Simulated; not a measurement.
## Molecular dynamics, with input and output: SiH₅ClO (part 1 of 4)

SiH₅ClO, computed with RKS PBE/def2-SVP.

It belongs to a series of runs on one base structure; here: dynamics from the highest image of the converged band. Figures and captions count atoms from 1; the log counts them from 0 in places.

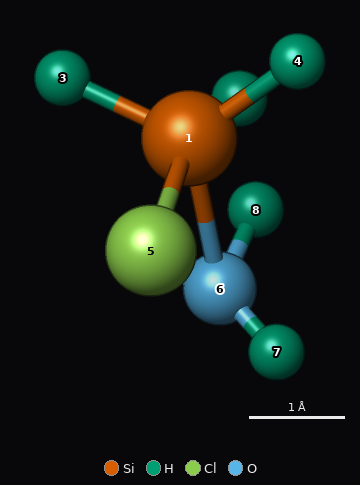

Figure 1. The structure as given in the input (ball-and-stick view, seen at an oblique angle; atoms are numbered from 1 in the order of the input). Bond lengths as drawn: Cl–Si 2.16 Å, H–O 0.98 to 1.13 Å, H–Si 1.49 to 1.50 Å and O–Si 1.89 Å.

**Results in brief**

```csv
quantity,value
outcome,finished
mean temperature over the second half,1863 K
trajectory,"200 steps, 100 fs"
ensemble,nve
temperature in the input,300.0 K
time step,0.5 fs
potential energy (last step),−22509.5669 eV
mean-field energy (last step),−22509.5669 eV
largest force (length of the vector) (last step),2.812 eV/Å
hardware,"1 thread of Intel Xeon (Sapphire Rapids), 32 GiB of memory available, shared host"
wall time,4.9 min
peak memory,0.16 GiB
```

So short a trajectory is not equilibrated.

**Input file**
```yaml
crystal:
  periodic: [false, false, false]
  atoms:
    - { symbol: Si, position_ang: [0.093339, -0.226386, -0.069456] }
    - { symbol: H, position_ang: [0.645204, 0.228898, 1.515428] }
    - { symbol: H, position_ang: [1.291668, 0.388253, -0.715453] }
    - { symbol: H, position_ang: [-1.135912, 0.593111, 0.173865] }
    - { symbol: Cl, position_ang: [-0.656263, -1.447409, -1.681086] }
    - { symbol: O, position_ang: [0.426333, -1.784187, 0.949639] }
    - { symbol: H, position_ang: [-0.29403, -2.449753, 1.008308] }
    - { symbol: H, position_ang: [0.530962, -0.935727, 1.684156] }
basis:
  gaussian: { orbitals: def2-SVP }
hamiltonian:
  xc: pbe
md:
  timestep: 0.5
  n_steps: 200
  ensemble: nve
  temperature: 300.0
  initial_velocities: maxwell_boltzmann
  seed: 5823
```

Run as:
```bash
dft run input.yaml --threads 1 --pin off --max-ram 2048MiB --backend cpu --events-out ev --progress --plain --runs-dir out
```

**Log**
```
Engine: dft, x86_64-unknown-linux-gnu
Functional definition: PBE
  parameter kappa = 0.804
  parameter beta = 0.06672455060314922
  exchange = pbe_x(kappa = kappa, mu = beta*pi^2/3)
  correlation = pbe_c(beta = beta)
824 factors; their error is unknown
mean field evaluation 1: about -22505.1294 eV, gradient 4.4e1 eV
mean field evaluation 2: about -22492.6804 eV, gradient 9.3e1 eV
mean field evaluation 4: about -22508.6962 eV, gradient 2.3e0 eV
mean field evaluation 8: about -22508.7111 eV, gradient 4.3e-2 eV
mean field evaluation 16: about -22508.6589 eV, gradient 1.5e-5 eV
mean field -22508.65892288 eV, -827.1779584988 hartree, gradient 1.5e-5 eV, S^2 0.000000; 0 other end points of the search recorded, 0 dependent functions left out
the calculation of the forces begins
reference -22508.65895334 eV, -827.1779596183 hartree; 22, 22 occupied and 53, 53 virtual orbitals, 824 factors
md step     0: t =     0.00 fs  T =   300.0 K  F+E_penalty+E_count = -22508.65892288 eV  E_kin = 0.232668 eV  conserved = -22508.42625488 eV  (25 SCF iters)
these checks for a lower state are left out or cut short: starts, cluster_reference, orbital_swaps, neighbouring_geometries, increment
824 factors; their error is unknown
mean field -22508.65369648 eV, -827.1777664324 hartree, gradient 1.1e-5 eV, S^2 0.000000; 0 other end points of the search recorded, 0 dependent functions left out
the calculation of the forces begins
reference -22508.65372700 eV, -827.1777675539 hartree; 22, 22 occupied and 53, 53 virtual orbitals, 824 factors
md step     1: t =     0.50 fs  T =   293.4 K  F+E_penalty+E_count = -22508.65369648 eV  E_kin = 0.227546 eV  conserved = -22508.42615029 eV  (28 SCF iters)
[... from here on the SCF iterations and repeated set-up lines of each step are left out, up to the last step ...]
md step     2: t =     1.00 fs  T =   274.7 K  F+E_penalty+E_count = -22508.63897113 eV  E_kin = 0.213068 eV  conserved = -22508.42590297 eV  (28 SCF iters)
md step     3: t =     1.50 fs  T =   248.9 K  F+E_penalty+E_count = -22508.61861003 eV  E_kin = 0.193005 eV  conserved = -22508.42560455 eV  (28 SCF iters)
md step     4: t =     2.00 fs  T =   221.8 K  F+E_penalty+E_count = -22508.59732548 eV  E_kin = 0.171986 eV  conserved = -22508.42533986 eV  (28 SCF iters)
md step     5: t =     2.50 fs  T =   198.8 K  F+E_penalty+E_count = -22508.57932776 eV  E_kin = 0.154159 eV  conserved = -22508.42516868 eV  (29 SCF iters)
md step     6: t =     3.00 fs  T =   183.4 K  F+E_penalty+E_count = -22508.56733562 eV  E_kin = 0.142210 eV  conserved = -22508.42512600 eV  (29 SCF iters)
md step     7: t =     3.50 fs  T =   176.4 K  F+E_penalty+E_count = -22508.56202163 eV  E_kin = 0.136806 eV  conserved = -22508.42521580 eV  (29 SCF iters)
md step     8: t =     4.00 fs  T =   176.1 K  F+E_penalty+E_count = -22508.56197083 eV  E_kin = 0.136565 eV  conserved = -22508.42540540 eV  (29 SCF iters)
md step     9: t =     4.50 fs  T =   178.7 K  F+E_penalty+E_count = -22508.56423387 eV  E_kin = 0.138611 eV  conserved = -22508.42562324 eV  (29 SCF iters)
md step    10: t =     5.00 fs  T =   180.1 K  F+E_penalty+E_count = -22508.56548040 eV  E_kin = 0.139708 eV  conserved = -22508.42577194 eV  (29 SCF iters)
md step    11: t =     5.50 fs  T =   177.6 K  F+E_penalty+E_count = -22508.56350483 eV  E_kin = 0.137736 eV  conserved = -22508.42576896 eV  (31 SCF iters)
md step    12: t =     6.00 fs  T =   171.3 K  F+E_penalty+E_count = -22508.55844144 eV  E_kin = 0.132835 eV  conserved = -22508.42560606 eV  (31 SCF iters)
md step    13: t =     6.50 fs  T =   164.3 K  F+E_penalty+E_count = -22508.55281737 eV  E_kin = 0.127436 eV  conserved = -22508.42538184 eV  (30 SCF iters)
md step    14: t =     7.00 fs  T =   160.9 K  F+E_penalty+E_count = -22508.55001344 eV  E_kin = 0.124757 eV  conserved = -22508.42525595 eV  (31 SCF iters)
md step    15: t =     7.50 fs  T =   163.2 K  F+E_penalty+E_count = -22508.55188447 eV  E_kin = 0.126556 eV  conserved = -22508.42532818 eV  (31 SCF iters)
md step    16: t =     8.00 fs  T =   169.9 K  F+E_penalty+E_count = -22508.55728996 eV  E_kin = 0.131737 eV  conserved = -22508.42555328 eV  (29 SCF iters)
md step    17: t =     8.50 fs  T =   176.6 K  F+E_penalty+E_count = -22508.56276492 eV  E_kin = 0.136987 eV  conserved = -22508.42577765 eV  (26 SCF iters)
md step    18: t =     9.00 fs  T =   179.1 K  F+E_penalty+E_count = -22508.56479788 eV  E_kin = 0.138938 eV  conserved = -22508.42586024 eV  (29 SCF iters)
md step    19: t =     9.50 fs  T =   175.7 K  F+E_penalty+E_count = -22508.56198688 eV  E_kin = 0.136231 eV  conserved = -22508.42575566 eV  (29 SCF iters)
md step    20: t =    10.00 fs  T =   168.0 K  F+E_penalty+E_count = -22508.55580642 eV  E_kin = 0.130295 eV  conserved = -22508.42551097 eV  (29 SCF iters)
md step    21: t =    10.50 fs  T =   160.8 K  F+E_penalty+E_count = -22508.54995255 eV  E_kin = 0.124736 eV  conserved = -22508.42521656 eV  (29 SCF iters)
md step    22: t =    11.00 fs  T =   159.9 K  F+E_penalty+E_count = -22508.54897717 eV  E_kin = 0.124019 eV  conserved = -22508.42495831 eV  (29 SCF iters)
md step    23: t =    11.50 fs  T =   170.4 K  F+E_penalty+E_count = -22508.55692524 eV  E_kin = 0.132128 eV  conserved = -22508.42479712 eV  (29 SCF iters)
md step    24: t =    12.00 fs  T =   195.4 K  F+E_penalty+E_count = -22508.57633964 eV  E_kin = 0.151574 eV  conserved = -22508.42476594 eV  (29 SCF iters)
md step    25: t =    12.50 fs  T =   235.8 K  F+E_penalty+E_count = -22508.60772503 eV  E_kin = 0.182852 eV  conserved = -22508.42487259 eV  (29 SCF iters)
md step    26: t =    13.00 fs  T =   289.3 K  F+E_penalty+E_count = -22508.64945094 eV  E_kin = 0.224351 eV  conserved = -22508.42509979 eV  (29 SCF iters)
md step    27: t =    13.50 fs  T =   351.6 K  F+E_penalty+E_count = -22508.69807663 eV  E_kin = 0.272668 eV  conserved = -22508.42540866 eV  (27 SCF iters)
md step    28: t =    14.00 fs  T =   416.9 K  F+E_penalty+E_count = -22508.74905901 eV  E_kin = 0.323315 eV  conserved = -22508.42574437 eV  (27 SCF iters)
md step    29: t =    14.50 fs  T =   479.2 K  F+E_penalty+E_count = -22508.79771720 eV  E_kin = 0.371662 eV  conserved = -22508.42605484 eV  (26 SCF iters)
md step    30: t =    15.00 fs  T =   533.6 K  F+E_penalty+E_count = -22508.84012925 eV  E_kin = 0.413807 eV  conserved = -22508.42632219 eV  (26 SCF iters)
md step    31: t =    15.50 fs  T =   576.3 K  F+E_penalty+E_count = -22508.87353598 eV  E_kin = 0.446982 eV  conserved = -22508.42655394 eV  (26 SCF iters)
md step    32: t =    16.00 fs  T =   605.6 K  F+E_penalty+E_count = -22508.89637434 eV  E_kin = 0.469679 eV  conserved = -22508.42669501 eV  (26 SCF iters)
md step    33: t =    16.50 fs  T =   622.4 K  F+E_penalty+E_count = -22508.90920950 eV  E_kin = 0.482696 eV  conserved = -22508.42651313 eV  (26 SCF iters)
md step    34: t =    17.00 fs  T =   634.5 K  F+E_penalty+E_count = -22508.91786656 eV  E_kin = 0.492115 eV  conserved = -22508.42575154 eV  (26 SCF iters)
md step    35: t =    17.50 fs  T =   659.4 K  F+E_penalty+E_count = -22508.93610412 eV  E_kin = 0.511403 eV  conserved = -22508.42470130 eV  (27 SCF iters)
md step    36: t =    18.00 fs  T =   716.7 K  F+E_penalty+E_count = -22508.98024734 eV  E_kin = 0.555877 eV  conserved = -22508.42437073 eV  (25 SCF iters)
md step    37: t =    18.50 fs  T =   811.7 K  F+E_penalty+E_count = -22509.05483196 eV  E_kin = 0.629489 eV  conserved = -22508.42534310 eV  (27 SCF iters)
md step    38: t =    19.00 fs  T =   926.0 K  F+E_penalty+E_count = -22509.14500209 eV  E_kin = 0.718170 eV  conserved = -22508.42683169 eV  (27 SCF iters)
md step    39: t =    19.50 fs  T =  1031.6 K  F+E_penalty+E_count = -22509.22770303 eV  E_kin = 0.800044 eV  conserved = -22508.42765949 eV  (27 SCF iters)
md step    40: t =    20.00 fs  T =  1110.6 K  F+E_penalty+E_count = -22509.28884150 eV  E_kin = 0.861354 eV  conserved = -22508.42748781 eV  (27 SCF iters)
md step    41: t =    20.50 fs  T =  1163.7 K  F+E_penalty+E_count = -22509.32926218 eV  E_kin = 0.902544 eV  conserved = -22508.42671771 eV  (27 SCF iters)
md step    42: t =    21.00 fs  T =  1203.9 K  F+E_penalty+E_count = -22509.35958328 eV  E_kin = 0.933722 eV  conserved = -22508.42586108 eV  (27 SCF iters)
md step    43: t =    21.50 fs  T =  1247.2 K  F+E_penalty+E_count = -22509.39250817 eV  E_kin = 0.967272 eV  conserved = -22508.42523663 eV  (27 SCF iters)
md step    44: t =    22.00 fs  T =  1305.6 K  F+E_penalty+E_count = -22509.43758622 eV  E_kin = 1.012607 eV  conserved = -22508.42497910 eV  (27 SCF iters)
md step    45: t =    22.50 fs  T =  1384.4 K  F+E_penalty+E_count = -22509.49877904 eV  E_kin = 1.073650 eV  conserved = -22508.42512921 eV  (27 SCF iters)
md step    46: t =    23.00 fs  T =  1480.2 K  F+E_penalty+E_count = -22509.57367074 eV  E_kin = 1.147981 eV  conserved = -22508.42568967 eV  (27 SCF iters)
md step    47: t =    23.50 fs  T =  1582.0 K  F+E_penalty+E_count = -22509.65352091 eV  E_kin = 1.226904 eV  conserved = -22508.42661659 eV  (27 SCF iters)
md step    48: t =    24.00 fs  T =  1671.8 K  F+E_penalty+E_count = -22509.72432780 eV  E_kin = 1.296604 eV  conserved = -22508.42772354 eV  (27 SCF iters)
md step    49: t =    24.50 fs  T =  1730.2 K  F+E_penalty+E_count = -22509.77034941 eV  E_kin = 1.341844 eV  conserved = -22508.42850495 eV  (26 SCF iters)
md step    50: t =    25.00 fs  T =  1746.2 K  F+E_penalty+E_count = -22509.78240152 eV  E_kin = 1.354294 eV  conserved = -22508.42810763 eV  (26 SCF iters)
md step    51: t =    25.50 fs  T =  1733.1 K  F+E_penalty+E_count = -22509.77017932 eV  E_kin = 1.344096 eV  conserved = -22508.42608350 eV  (26 SCF iters)
md step    52: t =    26.00 fs  T =  1731.1 K  F+E_penalty+E_count = -22509.76641559 eV  E_kin = 1.342563 eV  conserved = -22508.42385223 eV  (27 SCF iters)
md step    53: t =    26.50 fs  T =  1779.6 K  F+E_penalty+E_count = -22509.80422247 eV  E_kin = 1.380203 eV  conserved = -22508.42401919 eV  (27 SCF iters)
md step    54: t =    27.00 fs  T =  1875.2 K  F+E_penalty+E_count = -22509.88094663 eV  E_kin = 1.454314 eV  conserved = -22508.42663219 eV  (27 SCF iters)
md step    55: t =    27.50 fs  T =  1971.4 K  F+E_penalty+E_count = -22509.95784818 eV  E_kin = 1.528907 eV  conserved = -22508.42894138 eV  (25 SCF iters)
md step    56: t =    28.00 fs  T =  2023.2 K  F+E_penalty+E_count = -22509.99837459 eV  E_kin = 1.569093 eV  conserved = -22508.42928175 eV  (26 SCF iters)
md step    57: t =    28.50 fs  T =  2019.2 K  F+E_penalty+E_count = -22509.99413466 eV  E_kin = 1.565976 eV  conserved = -22508.42815866 eV  (26 SCF iters)
md step    58: t =    29.00 fs  T =  1977.1 K  F+E_penalty+E_count = -22509.96001496 eV  E_kin = 1.533343 eV  conserved = -22508.42667155 eV  (26 SCF iters)
md step    59: t =    29.50 fs  T =  1924.7 K  F+E_penalty+E_count = -22509.91821907 eV  E_kin = 1.492705 eV  conserved = -22508.42551418 eV  (26 SCF iters)
md step    60: t =    30.00 fs  T =  1885.0 K  F+E_penalty+E_count = -22509.88689849 eV  E_kin = 1.461955 eV  conserved = -22508.42494322 eV  (26 SCF iters)
md step    61: t =    30.50 fs  T =  1870.0 K  F+E_penalty+E_count = -22509.87529658 eV  E_kin = 1.450286 eV  conserved = -22508.42501024 eV  (26 SCF iters)
md step    62: t =    31.00 fs  T =  1878.4 K  F+E_penalty+E_count = -22509.88248942 eV  E_kin = 1.456790 eV  conserved = -22508.42569961 eV  (26 SCF iters)
md step    63: t =    31.50 fs  T =  1896.4 K  F+E_penalty+E_count = -22509.89767418 eV  E_kin = 1.470757 eV  conserved = -22508.42691728 eV  (26 SCF iters)
md step    64: t =    32.00 fs  T =  1900.3 K  F+E_penalty+E_count = -22509.90216740 eV  E_kin = 1.473833 eV  conserved = -22508.42833394 eV  (25 SCF iters)
md step    65: t =    32.50 fs  T =  1864.8 K  F+E_penalty+E_count = -22509.87540008 eV  E_kin = 1.446236 eV  conserved = -22508.42916455 eV  (25 SCF iters)
md step    66: t =    33.00 fs  T =  1778.4 K  F+E_penalty+E_count = -22509.80754636 eV  E_kin = 1.379246 eV  conserved = -22508.42830052 eV  (26 SCF iters)
md step    67: t =    33.50 fs  T =  1662.9 K  F+E_penalty+E_count = -22509.71520104 eV  E_kin = 1.289682 eV  conserved = -22508.42551870 eV  (25 SCF iters)
md step    68: t =    34.00 fs  T =  1571.5 K  F+E_penalty+E_count = -22509.64173834 eV  E_kin = 1.218755 eV  conserved = -22508.42298284 eV  (27 SCF iters)
md step    69: t =    34.50 fs  T =  1548.7 K  F+E_penalty+E_count = -22509.62454342 eV  E_kin = 1.201114 eV  conserved = -22508.42342969 eV  (26 SCF iters)
md step    70: t =    35.00 fs  T =  1587.5 K  F+E_penalty+E_count = -22509.65734001 eV  E_kin = 1.231190 eV  conserved = -22508.42614992 eV  (27 SCF iters)
md step    71: t =    35.50 fs  T =  1639.4 K  F+E_penalty+E_count = -22509.69964314 eV  E_kin = 1.271437 eV  conserved = -22508.42820618 eV  (26 SCF iters)
md step    72: t =    36.00 fs  T =  1663.0 K  F+E_penalty+E_count = -22509.71810820 eV  E_kin = 1.289746 eV  conserved = -22508.42836217 eV  (26 SCF iters)
md step    73: t =    36.50 fs  T =  1650.2 K  F+E_penalty+E_count = -22509.70707333 eV  E_kin = 1.279794 eV  conserved = -22508.42727920 eV  (26 SCF iters)
md step    74: t =    37.00 fs  T =  1618.4 K  F+E_penalty+E_count = -22509.68106178 eV  E_kin = 1.255144 eV  conserved = -22508.42591772 eV  (26 SCF iters)
md step    75: t =    37.50 fs  T =  1593.2 K  F+E_penalty+E_count = -22509.66046442 eV  E_kin = 1.235619 eV  conserved = -22508.42484538 eV  (26 SCF iters)
md step    76: t =    38.00 fs  T =  1595.9 K  F+E_penalty+E_count = -22509.66202292 eV  E_kin = 1.237721 eV  conserved = -22508.42430190 eV  (27 SCF iters)
md step    77: t =    38.50 fs  T =  1637.5 K  F+E_penalty+E_count = -22509.69434700 eV  E_kin = 1.269961 eV  conserved = -22508.42438624 eV  (26 SCF iters)
md step    78: t =    39.00 fs  T =  1716.0 K  F+E_penalty+E_count = -22509.75601001 eV  E_kin = 1.330870 eV  conserved = -22508.42514046 eV  (27 SCF iters)
md step    79: t =    39.50 fs  T =  1816.1 K  F+E_penalty+E_count = -22509.83502129 eV  E_kin = 1.408530 eV  conserved = -22508.42649169 eV  (26 SCF iters)
md step    80: t =    40.00 fs  T =  1911.6 K  F+E_penalty+E_count = -22509.91058634 eV  E_kin = 1.482535 eV  conserved = -22508.42805132 eV  (27 SCF iters)
md step    81: t =    40.50 fs  T =  1974.2 K  F+E_penalty+E_count = -22509.96002796 eV  E_kin = 1.531122 eV  conserved = -22508.42890599 eV  (27 SCF iters)
md step    82: t =    41.00 fs  T =  1992.2 K  F+E_penalty+E_count = -22509.97306275 eV  E_kin = 1.545100 eV  conserved = -22508.42796228 eV  (27 SCF iters)
md step    83: t =    41.50 fs  T =  1987.2 K  F+E_penalty+E_count = -22509.96662138 eV  E_kin = 1.541172 eV  conserved = -22508.42544976 eV  (27 SCF iters)
md step    84: t =    42.00 fs  T =  2004.8 K  F+E_penalty+E_count = -22509.97869967 eV  E_kin = 1.554816 eV  conserved = -22508.42388402 eV  (27 SCF iters)
md step    85: t =    42.50 fs  T =  2071.7 K  F+E_penalty+E_count = -22510.03191591 eV  E_kin = 1.606765 eV  conserved = -22508.42515044 eV  (27 SCF iters)
md step    86: t =    43.00 fs  T =  2166.6 K  F+E_penalty+E_count = -22510.10788387 eV  E_kin = 1.680310 eV  conserved = -22508.42757394 eV  (27 SCF iters)
md step    87: t =    43.50 fs  T =  2244.7 K  F+E_penalty+E_count = -22510.16962690 eV  E_kin = 1.740887 eV  conserved = -22508.42873977 eV  (26 SCF iters)
md step    88: t =    44.00 fs  T =  2279.8 K  F+E_penalty+E_count = -22510.19647240 eV  E_kin = 1.768106 eV  conserved = -22508.42836636 eV  (26 SCF iters)
md step    89: t =    44.50 fs  T =  2274.1 K  F+E_penalty+E_count = -22510.19105851 eV  E_kin = 1.763710 eV  conserved = -22508.42734861 eV  (26 SCF iters)
md step    90: t =    45.00 fs  T =  2245.1 K  F+E_penalty+E_count = -22510.16754838 eV  E_kin = 1.741189 eV  conserved = -22508.42635909 eV  (26 SCF iters)
md step    91: t =    45.50 fs  T =  2211.8 K  F+E_penalty+E_count = -22510.14101379 eV  E_kin = 1.715374 eV  conserved = -22508.42564014 eV  (26 SCF iters)
md step    92: t =    46.00 fs  T =  2188.7 K  F+E_penalty+E_count = -22510.12277691 eV  E_kin = 1.697502 eV  conserved = -22508.42527494 eV  (27 SCF iters)
md step    93: t =    46.50 fs  T =  2183.2 K  F+E_penalty+E_count = -22510.11854494 eV  E_kin = 1.693191 eV  conserved = -22508.42535394 eV  (26 SCF iters)
md step    94: t =    47.00 fs  T =  2193.2 K  F+E_penalty+E_count = -22510.12688976 eV  E_kin = 1.700925 eV  conserved = -22508.42596470 eV  (27 SCF iters)
md step    95: t =    47.50 fs  T =  2206.3 K  F+E_penalty+E_count = -22510.13819419 eV  E_kin = 1.711146 eV  conserved = -22508.42704814 eV  (26 SCF iters)
md step    96: t =    48.00 fs  T =  2202.5 K  F+E_penalty+E_count = -22510.13629106 eV  E_kin = 1.708140 eV  conserved = -22508.42815119 eV  (27 SCF iters)
md step    97: t =    48.50 fs  T =  2163.5 K  F+E_penalty+E_count = -22510.10624264 eV  E_kin = 1.677943 eV  conserved = -22508.42829914 eV  (26 SCF iters)
md step    98: t =    49.00 fs  T =  2091.7 K  F+E_penalty+E_count = -22510.04893947 eV  E_kin = 1.622271 eV  conserved = -22508.42666806 eV  (26 SCF iters)
md step    99: t =    49.50 fs  T =  2020.3 K  F+E_penalty+E_count = -22509.99113915 eV  E_kin = 1.566887 eV  conserved = -22508.42425197 eV  (27 SCF iters)
md step   100: t =    50.00 fs  T =  1991.9 K  F+E_penalty+E_count = -22509.96861626 eV  E_kin = 1.544804 eV  conserved = -22508.42381247 eV  (27 SCF iters)
md step   101: t =    50.50 fs  T =  2013.3 K  F+E_penalty+E_count = -22509.98750387 eV  E_kin = 1.561460 eV  conserved = -22508.42604419 eV  (27 SCF iters)
md step   102: t =    51.00 fs  T =  2046.0 K  F+E_penalty+E_count = -22510.01515080 eV  E_kin = 1.586828 eV  conserved = -22508.42832237 eV  (27 SCF iters)
md step   103: t =    51.50 fs  T =  2046.8 K  F+E_penalty+E_count = -22510.01608511 eV  E_kin = 1.587422 eV  conserved = -22508.42866274 eV  (27 SCF iters)
```
